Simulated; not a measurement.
**Single-point calculation, with input and output: Zr**

The run: single-point calculation of Zr (2 atoms in the cell). Method and program: DFT, PBEsol, PAW with the program's default frozen-core files, scalar-relativistic, no spin polarisation.

Its volume is 0.90 times that of the source entry. It belongs to a series of runs on one base structure; here: volume scaled by 0.895, to set the pressure. Figures and captions count atoms from 1; the log counts them from 0 in places.

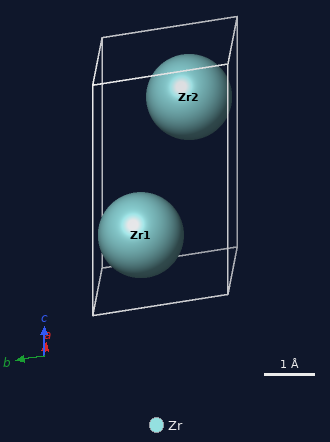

Figure 1. The input geometry (spheres-only view of the cell of the calculation, seen at an oblique angle; atoms are numbered from 1 in the order of the input). An atom can appear more than once, as a periodic image.

Input:
```yaml
crystal:
  lattice:
    - [3.0678004763, 0.0, 0.0]
    - [-1.5339002381, 2.6567931462, 0.0]
    - [0.0, 0.0, 4.9328849122]
  atoms:
    - { symbol: Zr, position: [0.3333333333, 0.6666666667, 0.25] }
    - { symbol: Zr, position: [0.6666666667, 0.3333333333, 0.75] }
kpoints:
  mp_grid: { grid: [14, 14, 8] }
scf:
  occupations: { method: fermi_dirac, width: 0.05 }
hamiltonian:
  xc: pbesol
  pseudopotentials: { kind: paw }
output:
  forces: true
  stress: true
  eigenvalues: true
```

Run as:
```bash
dft run input.yaml --threads 1 --pin off --max-ram 3584MiB --backend cpu --events-out ev --progress --plain --runs-dir out
```

What the program printed:
```
Engine: dft, aarch64-unknown-linux-gnu
Pseudopotentials: kind: paw
Pseudopotential: Zr, paw, valence charge 12, recommended cutoff 420 eV (normal), Zr.paw
Functional definition: PBEsol
  exchange = pbesol_x
  correlation = pbesol_c
Crystal: 2 atoms, lattice volume = 40.206 Å³
Basis set: ecut = 420 eV, 785 PW (Γ), exchange–correlation on 48×48×72 points (8 copies of the dense FFT grid, shifted against one another)
Bands: 16, of which v1, the nominal top of the filled ones, is band 12 counted from 1 (11 counted from 0)
Symmetry: 24 space group operations
Space group: P63/mmc (ITA 194), of the structure as read, at distance tolerance 3.4e-5 Å
k-points: 120 of 1568
Non-local potential: Zr, projectors of the file, l = 0: 3, l = 1: 2, l = 2: 2, l = 3: 2
PAW form: soft (Blöchl's): semilocal exchange-correlation on the pseudo side does not see the compensation charge
PAW frozen core: Zr, regenerated for the run's functional, and the local potential with it (the file was generated under x = pbe(κ = 0.804, μ = 0.2195149727645171), c = pbe(β = 0.06672455060314922))
PAW one-centre angular grid: Zr, 590 points (default); XC on 64 Gauss nodes
Initial density: superposition of atomic densities (neutral atoms: chi_scale 0, normalization atom), corrected by the library's trained network
Initial wavefunctions: pseudopotential atomic-orbital guess
Functional: x = pbesol(κ = 0.804, μ = 0.12345679012345678), c = pbesol(β = 0.046)
SCF iter   1: F=—  HF=-8257.102448 eV  |F-HF|=—  |Δ(HF+E_count)|=         —  Δρ=4.05e-3  dr2=2.81e-3  ethr=1.77e-3  ⟨swp⟩=4.9  Hψ=8207  notcnv=0
preconditioner: auto → none  [metal: Δε(μ)=0.016 eV  Ē_g=3.555 eV  σ=0.050 eV  W_gap=0.08  n_scr=8 (ndim 8)  ℏωp=16.6 eV  f_vac=0.000  D(μ)=2.02/eV (n_scr^D=22)  sad-step TF]
SCF iter   2: F=—  HF=-8257.101746 eV  |F-HF|=—  |Δ(HF+E_count)|=   7.02e-4  Δρ=2.34e-3  dr2=9.30e-4  ethr=1.17e-5  ⟨swp⟩=2.4  Hψ=3866  notcnv=0
SCF iter   3: F=—  HF=-8257.101742 eV  |F-HF|=—  |Δ(HF+E_count)|=   4.18e-6  Δρ=3.54e-4  dr2=4.46e-5  ethr=3.87e-6  ⟨swp⟩=2.1  Hψ=2285  notcnv=0
SCF iter   4: F=—  HF=-8257.101721 eV  |F-HF|=—  |Δ(HF+E_count)|=   2.14e-5  Δρ=1.09e-4  dr2=2.14e-6  ethr=1.86e-7  ⟨swp⟩=2.3  Hψ=3116  notcnv=0
SCF iter   5: F=—  HF=-8257.101720 eV  |F-HF|=—  |Δ(HF+E_count)|=   5.71e-7  Δρ=2.54e-5  dr2=1.70e-7  ethr=8.93e-9  ⟨swp⟩=2.0  Hψ=3360  notcnv=0
SCF iter   6: F=-8257.101720 eV  HF=-8257.101720 eV  |F-HF|=1.12e-8  |Δ(HF+E_count)|=   6.84e-8  Δρ=7.73e-6  dr2=1.52e-8  ethr=4.17e-10  ⟨swp⟩=3.3  Hψ=5369  notcnv=0
SCF 1 converged in 6 iterations: F = -8257.101720 eV  dr2 = 1.52e-8
  greatest PAW one-centre occupation: 0.997 electrons in one spin orbital (limit 2), on the Zr atom at site 1 (counted from 0), in its partial waves of l = 0
```

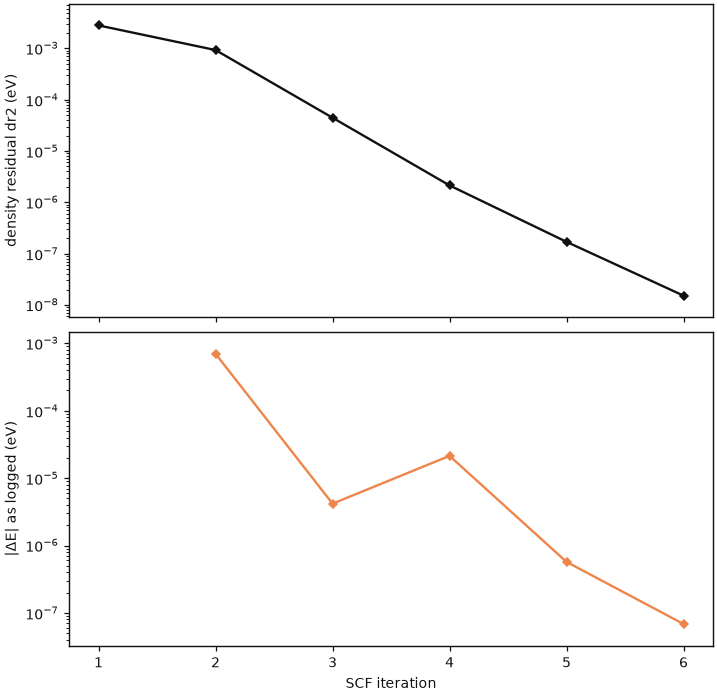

Figure 2. Convergence of the self-consistent field: density residual dr2 and size of the energy change against the SCF iteration. The residual falls at every step.

```
SCF converged after 6 iterations
Free energy (F): -8257.101720 eV
Harris-Foulkes:  -8257.101720 eV  (|F-HF|=1.12e-8)
Internal energy: -8257.084788 eV  (E = F + TS)
E sigma→0 (E₀):  -8257.093254 eV
Entropy (-TS):   -0.016932 eV (-8.466 meV/atom)
Fermi energy:    16.419378 eV
--- Per-component energies (eV) ---
  E_band       = -131.622046
  E_kinetic    = 674.013986
  E_local      = -1117.524715  (includes V_loc(G=0)·N_el)
  E_nonlocal   = 165.904891
  E_hartree    = 347.395143
  E_xc         = -323.562902
  E_vxc        = -384.240742  (∫ρ·V_xc dr)
  E_paw        = -5801.219611  (= ΣΔE_a)
  E_vpaw       = -164.562059  (= ΣTr[D̂ρ^β])
  E_aug_tail   = 0.000047  (compensation charges beyond the density's cutoff)
  E_ewald      = -2202.423067
  E_core_change = 0.331441  (= ΣΔE_core)
  E_smearing   = -0.016932  (= −TS)
  E_closure    = -0.000000  (closes the sum)
  Σ components = -8257.101720   (vs F -8257.101720, Δ=0.00e0)
--- Forces (eV/Å), atoms counted from 1 ---
  atom   1  Zr    -0.00000000    -0.00000000     0.00000000
  atom   2  Zr     0.00000000     0.00000000    -0.00000000
  max |Σ_I F_I| component: 1.85e-17 eV/Å
--- Stress (GPa, compression-positive) ---
       12.286978      -0.000000       0.000000
       -0.000000      12.286978       0.000000
        0.000000       0.000000      14.354947
  P = ⅓ Tr σ = 12.9763 GPa (129.763 kbar)
--- Band table (eV; the first three rows and the last of 120) ---
  k-point 0: bands = ["-32.0763", "-31.8019", "-10.9274", "-9.5582", "-9.5582", "-9.3499", "-9.3491", "-9.3491", "10.5406", "12.9514", "17.2788", "17.2788", "17.3649", "18.1026", "18.1026", "18.1823"]
  k-point 1: bands = ["-32.0661", "-31.8126", "-10.8723", "-9.5504", "-9.5504", "-9.4160", "-9.3572", "-9.3572", "10.6946", "12.9720", "17.2046", "17.2046", "17.2490", "17.8817", "17.9875", "17.9875"]
  k-point 2: bands = ["-32.0371", "-31.8431", "-10.7136", "-9.6010", "-9.5280", "-9.5280", "-9.3801", "-9.3801", "11.1290", "12.9867", "16.9485", "17.0961", "17.0961", "17.2072", "17.7157", "17.7157"]
  k-point 119: bands = ["-31.7582", "-31.7582", "-10.5989", "-10.5989", "-10.2140", "-10.2140", "-9.6072", "-9.6072", "14.4385", "14.4385", "15.1627", "15.1627", "16.5393", "16.5393", "18.6695", "18.6695"]
```

Key numbers:

- outcome: converged
- space group (tolerance 0.01 Å): P6₃/mmc (194)
- electrons treated: 24
- free energy: −8257.1017 eV
- Fermi energy: 16.419 eV
- pressure: 12.98 GPa
- largest force (length of the vector): under 0.001 eV/Å
- hardware: 1 thread of Arm Neoverse V2, 112 GiB of memory available, shared host
- wall time: 3.3 s
- peak memory: 0.34 GiB

Remarks:

The cell is under a pressure of 13.0 GPa at this level, so it is not at its equilibrium volume.
